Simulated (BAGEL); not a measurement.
# SiH4 (silane), step by step

Aim: the energy (HF/cc-pVDZ), then a single-point energy (NEVPT2(2,2)/cc-pVDZ), then the energy (CASPT2(2,2)/cc-pVDZ) of SiH4 (silane). 

Program for the calculation: BAGEL 1.2.2.

1 further run of the same task is left out (set aside as unsound or not needed).

**1. The system as given**

SiH4 has 5 atoms, charge 0, and is taken as a singlet. As SMILES, `[SiH4]`. The Si1–H5 distance was set to 2.375 Å, away from the relaxed value. At this shape a bond of the SMILES string is far longer than usual.

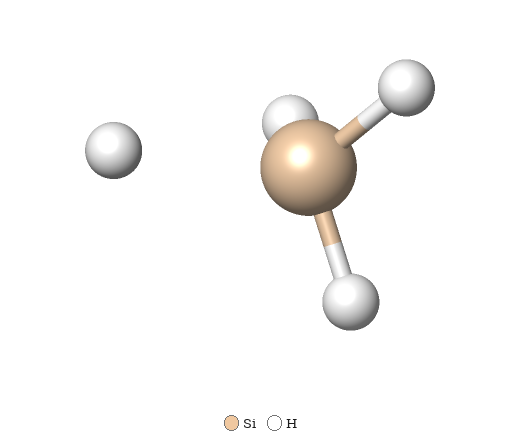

Viewed from a chosen angle; silicon light orange, hydrogen white.

**2. A single-point energy at HF/cc-pVDZ (density fitting with svp-jkfit) (run 1)**

job.json reads:

```json
{ "bagel": [

{
  "title": "molecule",
  "basis": "cc-pvdz.json",
  "df_basis": "svp-jkfit",
  "angstrom": true,
  "geometry": [
    { "atom": "Si", "xyz": [      -0.281095,      -0.830264,       0.158357 ] },
    { "atom": "H", "xyz": [       0.686505,      -1.518664,       1.049357 ] },
    { "atom": "H", "xyz": [      -1.612095,      -0.785364,       0.814457 ] },
    { "atom": "H", "xyz": [      -0.386195,      -1.570564,      -1.124143 ] },
    { "atom": "H", "xyz": [       0.468500,       1.383800,      -0.264200 ] }
  ]
},

{
  "title": "hf"
},

{
  "title": "print",
  "file": "orbitals.molden",
  "orbitals": true
}

]}
```

The basis set cc-pVDZ is read from a file made from the Basis Set Exchange's data (not shown).

Run with:

```bash
$ BAGEL_NUM_THREADS=1 BAGEL job.json > job.out
```

Standard output:

```text
* using 1 threads per process

  ===============================================================
  ===============================================================

  *** Geometry ***

  { "atom" : "Si", "xyz" : [     -0.531193,     -1.568972,      0.299251 ] },
  { "atom" : "H", "xyz" : [      1.297306,     -2.869859,      1.982997 ] },
  { "atom" : "H", "xyz" : [     -3.046418,     -1.484123,      1.539101 ] },
  { "atom" : "H", "xyz" : [     -0.729803,     -2.967936,     -2.124322 ] },
  { "atom" : "H", "xyz" : [      0.885337,      2.615003,     -0.499266 ] },

  Number of auxiliary basis functions:      200

  Since a DF basis is specified, we compute 2- and 3-index integrals:
    o Being stored without compression. Storage requirement is 0.002 GB

  Number of basis functions:       38
  Number of electrons      :       18

    * METHOD: MOLECULE                             0.03

  *** RHF ***

  === Nuclear Repulsion ===
    19.2416361228

      * DIIS with orbital gradients will be used.

  === RHF iteration (cc-pvdz.json) ===
      0       -291.11060704          0.01103069           0.00
      1       -291.13943627          0.00348758           0.00
      2       -291.14191294          0.00068798           0.00
      3       -291.14202755          0.00006908           0.00
      4       -291.14202930          0.00001206           0.00
      5       -291.14202934          0.00000202           0.00
      6       -291.14202934          0.00000032           0.00
      7       -291.14202934          0.00000004           0.00
      8       -291.14202934          0.00000001           0.00
    * SCF iteration converged.

    * Permanent dipole moment:
           (    0.218798,     0.646277,    -0.123143) a.u.

    * METHOD: HF                                   0.05

    * METHOD: PRINT                                0.00

  ===============================================================
```

Run time: 0.22 s. Hardware: 1 thread of Arm Neoverse V2, shared host.

**3. The energy at NEVPT2(2,2)/cc-pVDZ (density fitting with svp-jkfit) (run 2)**

calc.json reads:

```json
{ "bagel": [

{
  "title": "molecule",
  "basis": "cc-pvdz.json",
  "df_basis": "svp-jkfit",
  "angstrom": "true",
  "geometry": [
    { "atom": "Si", "xyz": [      -0.281095,      -0.830264,       0.158357 ] },
    { "atom": "H", "xyz": [       0.686505,      -1.518664,       1.049357 ] },
    { "atom": "H", "xyz": [      -1.612095,      -0.785364,       0.814457 ] },
    { "atom": "H", "xyz": [      -0.386195,      -1.570564,      -1.124143 ] },
    { "atom": "H", "xyz": [       0.468500,       1.383800,      -0.264200 ] }
  ]
},

{
  "title": "hf"
},

{
  "title": "casscf",
  "nstate": 1,
  "nact": 2,
  "nclosed": 8,
  "active": [9, 10],
  "maxiter": 200,
  "natocc": "true"
},

{
  "title": "nevpt2",
  "nstate": 1,
  "nact": 2,
  "nclosed": 8,
  "active": [9, 10],
  "maxiter": 200,
  "natocc": "true",
  "ncore": 5
},

{
  "title": "print",
  "file": "orbitals.molden",
  "orbitals": "true"
}

]}
```

The basis set cc-pVDZ is read from a file made from the Basis Set Exchange's data (not shown).

Run with:

```bash
$ BAGEL_NUM_THREADS=1 BAGEL calc.json > calc.out
```

Standard output:

```text
* using 1 threads per process

  ===============================================================
  ===============================================================

  *** Geometry ***

[... 29 lines left out ...]
    * SCF iteration converged.
[... 1 line left out ...]
    * Permanent dipole moment:
[... 27 lines left out ...]
    * Second-order optimization converged. *
[... 9 lines left out ...]
     * ci vector, state   0, <S^2> = 0.0000
[... 3 lines left out ...]
    * METHOD: CASSCF                               0.21

    * freezing 5 orbitals

  === DF-NEVPT2 calculation ===

    * 3-index integral transformation done
    * assembly done

      NEVPT2 correlation energy:   -0.0967917971      0.01

          (+0)     -0.0741615590
          (+0)'    -0.0036630515
          (+1)     -0.0038219701
          (+1)'    -0.0000000000
          (+2)     -0.0002030241
          (-1)     -0.0112685367
          (-1)'     0.0000000000
          (-2)     -0.0036736557

      NEVPT2 total energy:       -291.2766426646

    * METHOD: NEVPT2                               0.02

    * METHOD: PRINT                                0.00

  ===============================================================
```

Wall time 0.44 s (1 thread of Arm Neoverse V2, shared host).

**4. The energy at CASPT2(2,2)/cc-pVDZ (density fitting with svp-jkfit) (run 3)**

input.json reads:

```json
{ "bagel" : [

{
  "title" : "molecule",
  "basis" : "cc-pvdz.json",
  "df_basis" : "svp-jkfit",
  "angstrom" : true,
  "geometry" : [
    { "atom" : "Si", "xyz" : [      -0.281095,      -0.830264,       0.158357 ] },
    { "atom" : "H", "xyz" : [       0.686505,      -1.518664,       1.049357 ] },
    { "atom" : "H", "xyz" : [      -1.612095,      -0.785364,       0.814457 ] },
    { "atom" : "H", "xyz" : [      -0.386195,      -1.570564,      -1.124143 ] },
    { "atom" : "H", "xyz" : [       0.468500,       1.383800,      -0.264200 ] }
  ]
},

{ "title" : "hf" },

{ "title" : "casscf", "nstate" : 1, "nact" : 2, "nclosed" : 8, "active" : [9, 10], "maxiter" : 200, "natocc" : true },

{ "title" : "print", "file" : "orbitals.molden", "orbitals" : true },

{ "title" : "smith", "method" : "caspt2", "ms" : true, "xms" : true, "sssr" : true, "shift" : 0.2, "shift_imag" : true, "ncore" : 5 }

]}
```

The basis set cc-pVDZ is read from a file made from the Basis Set Exchange's data (not shown).

Run with:

```bash
$ BAGEL_NUM_THREADS=1 BAGEL input.json > input.out
```

Standard output:

```text
* using 1 threads per process

  ===============================================================
  ===============================================================

  *** Geometry ***

[... 31 lines left out ...]
    * Permanent dipole moment:
[... 37 lines left out ...]
     * ci vector, state   0, <S^2> = 0.0000
[... 21 lines left out ...]
       #      aibj      arbs      arbi      airj      risj      airs      arst      rist         Etot      error   time
[... 8 lines left out ...]
      ------------------------------------------------------------------------------------------------------------------

    * CASPT2 energy : state  0     -291.2787762779
        w/o shift correction       -291.2778910290
        reference weight              0.9580534116

    * METHOD: SMITH                                0.05

  ===============================================================
```

Run time: 0.46 s. Hardware: 1 thread of Arm Neoverse V2, shared host.

**5. What came out**

| quantity | value |
| --- | --- |
| run 1, HF/cc-pVDZ: total energy | -291.14203 Eh |
| run 1, HF/cc-pVDZ: dipole moment | 1.76 D |
| run 1, HF/cc-pVDZ: HOMO energy | -9.99 eV |
| run 1, HF/cc-pVDZ: LUMO energy | 1.36 eV |
| run 1, HF/cc-pVDZ: HOMO–LUMO gap | 11.35 eV |
| run 2, NEVPT2(2,2)/cc-pVDZ: total energy | -291.27664 Eh |
| run 3, CASPT2(2,2)/cc-pVDZ: total energy | -291.27878 Eh |
